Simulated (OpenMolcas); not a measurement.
## Single-point calculation of C4H12Sn (part 1 of 3)

The run: single-point calculation of C4H12Sn, SMILES [CH3][Sn]([CH3])([CH3])[CH3]. Method and program: NEVPT2/ANO-RCC-VDZ, DKH2 (OpenMolcas 26.06).

A bond length was changed on purpose from its optimised value.

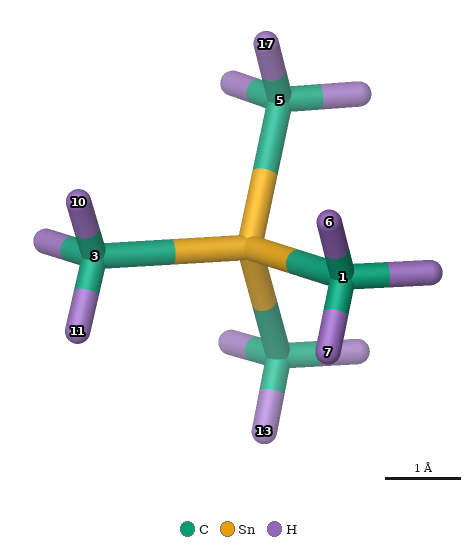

Figure 1. The structure (stick view, seen at a tilt; atoms are numbered from 1 in the order of the input). Sticks mark near contacts.

**Input**
```
* C4H12Sn NEVPT2

&GATEWAY
  Coord
  17
  angstrom
  C       -0.345030       0.860973      -1.897475
  Sn       0.105550       0.013853       0.023895
  C        2.189710       0.295193       0.459155
  C       -0.344350      -2.086037       0.003865
  C       -1.078080       0.985413       1.529695
  H       -0.125640       1.929783      -1.902485
  H        0.252280       0.380323      -2.673825
  H       -1.506240       0.708250      -2.159670
  H        2.434260      -0.127867       1.434715
  H        2.435180       1.358263       0.470365
  H        2.805550      -0.195347      -0.296245
  H       -0.108430      -2.534427       0.970195
  H        0.239980      -2.592617      -0.765845
  H       -1.403690      -2.245297      -0.203395
  H       -2.140960       0.846213       1.326185
  H       -0.855730       0.570023       2.513825
  H       -0.865420       2.055433       1.548415
  Basis=ANO-RCC-VDZ
  Group=NoSym
  RICD

&SEWARD

&RASSCF
  FileOrb=$CurrDir/step2.RasOrb
  Spin=1
  Nactel=6 0 0
  Inactive=40
  Ras2=6
  OrbListing=Few
  OrbAppear=Compact

&CASPT2
  SC-NEVPT2
```

Machine: 1 thread of AMD EPYC (Zen 3), 176 GiB of memory available, shared host.

Command:
```bash
export MOLCAS_MEM=1860
pymolcas step8.inp > step8.log
```

**Output**
```
--- Start Module: gateway ---

                                              &GATEWAY

                       available to each process: 1.9 GB of memory, 1 thread

++    Symmetry information:
      ---------------------

                    Character Table for C1

                             E
                    a        1  x, y, xy, Rz, z, xz, Ry, yz, Rx, I
--

++    Basis set information:
      ----------------------

      Basis set label: C.ANO-RCC...3S2P.

      Electronic valence basis set:
      ------------------
      Associated Effective Charge   6.000000 au
      Associated Actual Charge      6.000000 au
      Nuclear Model: Point charge

      Shell  nPrim  nBasis  Cartesian Spherical Contaminant
         s      14       3        X
         p       9       2        X

      Basis set label: SN.ANO-RCC...6S5P2D.

      Electronic valence basis set:
      ------------------
      Associated Effective Charge  50.000000 au
      Associated Actual Charge     50.000000 au
      Nuclear Model: Point charge

      Shell  nPrim  nBasis  Cartesian Spherical Contaminant
         s      22       6        X
         p      19       5        X
         d      13       2                 X

      Basis set label: C.ANO-RCC...3S2P.

      Electronic valence basis set:
      ------------------
      Associated Effective Charge   6.000000 au
      Associated Actual Charge      6.000000 au
      Nuclear Model: Point charge

      Shell  nPrim  nBasis  Cartesian Spherical Contaminant
         s      14       3        X
         p       9       2        X

      Basis set label: H.ANO-RCC...2S.

      Electronic valence basis set:
      ------------------
      Associated Effective Charge   1.000000 au
      Associated Actual Charge      1.000000 au
      Nuclear Model: Point charge

      Shell  nPrim  nBasis  Cartesian Spherical Contaminant
         s       8       2        X
--

++    Molecular structure info:
      -------------------------

                    ************************************************
                    **** Cartesian Coordinates / bohr, angstrom ****
                    ************************************************

     Center  Label                x              y              z                     x              y              z
        1      C1              -0.652012       1.627003      -3.585708             -0.345030       0.860973      -1.897475
        2      SN2              0.199461       0.026178       0.045155              0.105550       0.013853       0.023895
        3      C3               4.137952       0.557834       0.867677              2.189710       0.295193       0.459155
        4      C4              -0.650727      -3.942039       0.007304             -0.344350      -2.086037       0.003865
        5      C5              -2.037276       1.862161       2.890705             -1.078080       0.985413       1.529695
        6      H6              -0.237425       3.646761      -3.595176             -0.125640       1.929783      -1.902485
        7      H7               0.476740       0.718706      -5.052797              0.252280       0.380323      -2.673825
        8      H8              -2.846381       1.338399      -4.081185             -1.506240       0.708250      -2.159670
        9      H9               4.600085      -0.241634       2.711218              2.434260      -0.127867       1.434715
       10      H10              4.601823       2.566745       0.888861              2.435180       1.358263       0.470365
       11      H11              5.301721      -0.369152      -0.559822              2.805550      -0.195347      -0.296245
       12      H12             -0.204903      -4.789373       1.833403             -0.108430      -2.534427       0.970195
       13      H13              0.453496      -4.899336      -1.447237              0.239980      -2.592617      -0.765845
       14      H14             -2.652590      -4.242996      -0.384361             -1.403690      -2.245297      -0.203395
       15      H15             -4.045828       1.599111       2.506126             -2.140960       0.846213       1.326185
       16      H16             -1.617095       1.077187       4.750441             -0.855730       0.570023       2.513825
       17      H17             -1.635407       3.884205       2.926080             -0.865420       2.055433       1.548415

                    *************************************************
                    **** InterNuclear Distances / bohr, angstrom ****
                    *************************************************

     Atom centers         bohr        angstrom
    6 H6        1 C1      2.061880        1.091100
    7 H7        1 C1
    9 H9        3 C3
   10 H10       3 C3
   11 H11       3 C3
   12 H12       4 C4
   13 H13       4 C4
   14 H14       4 C4
   15 H15       5 C5
   16 H16       5 C5
   17 H17       5 C5
    8 H8        1 C1      2.268049        1.200200
   10 H10       9 H9      3.347832        1.771596
   11 H11      10 H10
   17 H17      16 H16
   13 H13      12 H12     3.347849        1.771605
   14 H14      12 H12
   16 H16      15 H15
   17 H17      15 H15
    7 H7        6 H6      3.347865        1.771614
   11 H11       9 H9
   14 H14      13 H13
    8 H8        7 H7      3.517269        1.861259
    8 H8        6 H6      3.517299        1.861275
    2 SN2       1 C1      4.058425        2.147626
    3 C3        2 SN2     4.058438        2.147633
    4 C4        2 SN2
    5 C5        2 SN2
   16 H16       2 SN2     5.152107        2.726378
   14 H14       2 SN2     5.152138        2.726394
    9 H9        2 SN2     5.152195        2.726424
    7 H7        2 SN2     5.152242        2.726449
   10 H10       2 SN2     5.152389        2.726527
   12 H12       2 SN2     5.152751        2.726718
   17 H17       2 SN2
    6 H6        2 SN2     5.152814        2.726752
   13 H13       2 SN2     5.152908        2.726802
   15 H15       2 SN2     5.152958        2.726828
   11 H11       2 SN2     5.153188        2.726950
    8 H8        2 SN2     5.293936        2.801430
--

            Nuclear Potential Energy            518.56678036 au

--- Stop Module: gateway /rc=_RC_ALL_IS_WELL_ ---
--- Module gateway spent 4 seconds ---

--- Start Module: seward ---

                                              &SEWARD

                       available to each process: 1.9 GB of memory, 1 thread

               SEWARD will generate:
                  Multipole Moment integrals up to order  2
                  Kinetic Energy integrals
                  Nuclear Attraction integrals (point charge)
                  One-Electron Hamiltonian integrals
                  Velocity integrals
                  Relativistic Douglas-Kroll-Hess integrals:
                    - Parametrization         : EXP
                    - DKH order of Hamiltonian: 2
                    - DKH order of Properties : 0
                         - multipole moment operators
                         - electric potential operators
                         - contact operators
                  Orbital angular momentum around (  0.1984   0.0261   0.0449 )
                  Velocity quadrupole around (  0.1984   0.0261   0.0449 )
                  Atomic mean-field integrals
                  RI decomposed two-electron repulsion integrals stored Cholesky style
                   - acCD auxiliary basis
                   - CD Threshold:   1.00E-04

                   Integrals are discarded if absolute value <: 1.00E-14
                   Integral cutoff threshold is set to       <: 1.00E-16

            Nuclear Potential Energy            518.56678036 au

      Basis set specifications :
      Symmetry species         a
      Basis functions           91

--- Stop Module: seward /rc=_RC_ALL_IS_WELL_ ---
--- Module seward spent 3 seconds ---

--- Start Module: rasscf ---

                                              &RASSCF

                       available to each process: 1.9 GB of memory, 1 thread

      Header of the ONEINT file:
      --------------------------

      OrdInt status: non-squared

      Cartesian coordinates in angstrom:
      -----------------------------------------------------
      No.  Label        X            Y            Z
      -----------------------------------------------------
       1   C1        -0.34503000   0.86097300  -1.89747500
       2   SN2        0.10555000   0.01385300   0.02389500
       3   C3         2.18971000   0.29519300   0.45915500
       4   C4        -0.34435000  -2.08603700   0.00386500
       5   C5        -1.07808000   0.98541300   1.52969500
       6   H6        -0.12564000   1.92978300  -1.90248500
       7   H7         0.25228000   0.38032300  -2.67382500
       8   H8        -1.50624000   0.70825000  -2.15967000
       9   H9         2.43426000  -0.12786700   1.43471500
      10   H10        2.43518000   1.35826300   0.47036500
      11   H11        2.80555000  -0.19534700  -0.29624500
      12   H12       -0.10843000  -2.53442700   0.97019500
      13   H13        0.23998000  -2.59261700  -0.76584500
      14   H14       -1.40369000  -2.24529700  -0.20339500
      15   H15       -2.14096000   0.84621300   1.32618500
      16   H16       -0.85573000   0.57002300   2.51382500
      17   H17       -0.86542000   2.05543300   1.54841500
      -----------------------------------------------------
      Nuclear repulsion energy =  518.56678036

++    Wave function specifications:
      -----------------------------

      Number of closed shell electrons          80
      Number of electrons in active shells       6
      Max number of holes in RAS1 space          0
      Max nr of electrons in RAS3 space          0
      Number of inactive orbitals               40
      Number of active orbitals                  6
      Number of secondary orbitals              45
      Spin quantum number                      0.0
      State symmetry                             1
--

++    Orbital specifications:
      -----------------------

      Symmetry species                           1
                                                 a
      Frozen orbitals                            0
      Inactive orbitals                         40
      Active orbitals                            6
      RAS1 orbitals                              0
      RAS2 orbitals                              6
      RAS3 orbitals                              0
      Secondary orbitals                        45
      Deleted orbitals                           0
      Number of basis functions                 91
--

++    CI expansion specifications:
      ----------------------------

      Number of CSFs                           175
      Number of spin combinations              210
      Number of determinants                   400
      Number of root(s) required                 1
      Root chosen for geometry opt.              1
      CI root used                               1

      highest root included in the CI            1
      max. size of the explicit Hamiltonian    175
--

++    Optimization specifications:
      ----------------------------

      RASSCF algorithm: LK RI/DF
      Maximum number of macro iterations       200
      Maximum number of SX iterations          100
      Threshold for RASSCF energy            1.000E-08
      Threshold for max MO rotation          1.000E-01
      Threshold for max BLB element          1.000E-04
      Level shift parameter                  5.000E-01
      Make Quasi-Newton update
--

      The MO-coefficients are taken from the file:
      step2.RasOrb
      Title: RASSCF average (pseudo-natural) orbitals

      Total molecular charge    0.00

      ************************************************************************************************************************
      *                                            Wave function control section                                             *
      ************************************************************************************************************************

                                         RASSCF iterations: Energy and convergence statistics
                                         ----------------------------------------------------

          iter iter root      energy       change     param      element    value   shift minimum  type update hh:mm:ss
 Nr of preliminary CI iterations:   1
      Total energies have been shifted. Add                -6000.00 au
        1   1    9    1  -330.95752369    0.00E+00   4.62E-03   30  71 1  1.59E-02*  0.03   0.00    SX    NO    0:00:00
        2   1    8    1  -330.95956506   -2.04E-03*  1.65E-03   30  67 1  3.76E-03*  0.03   0.00    SX    NO    0:00:00
        3   1    8    1  -330.95971741   -1.52E-04*  8.40E-04   33  83 1 -1.45E-03*  0.03   0.00    SX    NO    0:00:00
        4   1    7    1  -330.95975243   -3.50E-05*  7.19E-04   30  73 1 -8.57E-04*  0.03   0.00    SX    NO    0:00:00
        5   1    7    1  -330.95975665   -4.21E-06* -9.37E-04   30  73 1  4.15E-04*  0.03   1.08    QN   YES    0:00:00
        6   1    6    1  -330.95975877   -2.13E-06* -6.73E-04   30  73 1  1.36E-04*  0.03   1.13    QN   YES    0:00:00
        7   1    6    1  -330.95975915   -3.76E-07* -2.02E-03   30  73 1  9.35E-05   0.03   1.70    QN   YES    0:00:00
        8   1    6    1  -330.95975948   -3.32E-07* -3.15E-04   30  73 1 -2.02E-04*  0.03   0.76    QN   YES    0:00:00
        9   1    5    1  -330.95975957   -9.13E-08* -2.13E-04   30  73 1 -1.38E-05   0.03   0.97    QN   YES    0:00:00
       10   1    5    1  -330.95975958   -1.17E-08* -2.10E-04   30  73 1 -2.63E-05   0.03   1.50    QN   YES    0:00:00
       11   1    4    1  -330.95975959   -4.15E-09  -6.28E-05   17  46 1  8.24E-06   0.03   0.75    QN   YES    0:00:00
      Convergence after 11 iterations
       12   1    4    1  -330.95975959   -1.16E-09  -6.28E-05   36  82 1  6.74E-06   0.03   0.75    QN   YES    0:00:00
```

The OpenMolcas run behind this (17 atoms in its input) needed 13 s (wall time) on one thread of AMD EPYC 7R43 (Zen 3). The machine was shared with other jobs.
